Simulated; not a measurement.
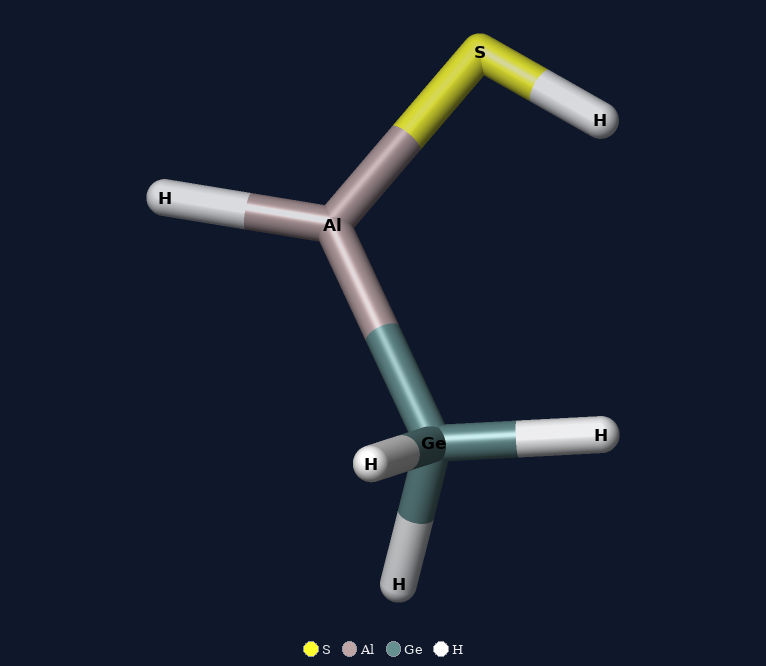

Computed geometry: PBE0-D4/def2-TZVP optimisation. No frequency run is at hand to confirm it as a minimum. Method: RHF-CCSD(T), frozen core with filled d shells/def2-TZVPP.

Give the T1 diagnostic at this level.

Answer. 0.012.

Run time: the run behind this (8 atoms in its input) took 25 s of wall time on 2 threads (processor not recorded). The program was a development build.
